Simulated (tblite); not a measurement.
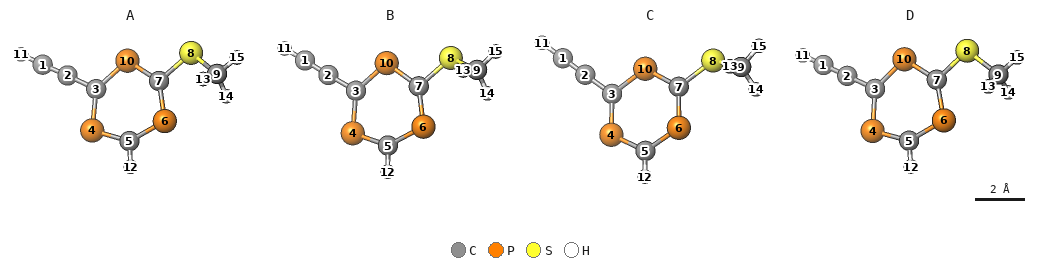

4 geometries from one relaxation of C6H5P3S, in shuffled order. The picture is a ball-and-stick view, seen at a tilt.

Method: tblite, GFN2-xTB geometry optimisation, gas phase. 

Q: Order the frames from highest to lowest energy.

A: C, B, A, D. They are steps 0, 20, 54, 99, at +131.7 kJ/mol, +12.5 kJ/mol, +2.09 kJ/mol relative to the last. The atom that moves furthest after the best rigid fit is H13 (0.87 Å). By element the largest moves are H 0.87 Å, S 0.58 Å, C 0.47 Å, P 0.40 Å. Near-neighbour distances that change, for instance: C1–H11 1.117 → 1.049 Å, S8–C9 1.753 → 1.812 Å, C3–P4 1.708 → 1.757 Å, C9–H15 1.134 → 1.086 Å. Among the angles between lasting bonds that change: C7–S8–C9 117.6° → 103.6°, P6–C7–P10 120.6° → 133.8°, C5–P6–C7 117.9° → 104.7°. Groups turn about C7–S8 by about 30°. The energy falls by 131.7 kJ/mol in 99 geometry steps. The run took 1 s on 1 thread of Arm Neoverse V2 (shared host).
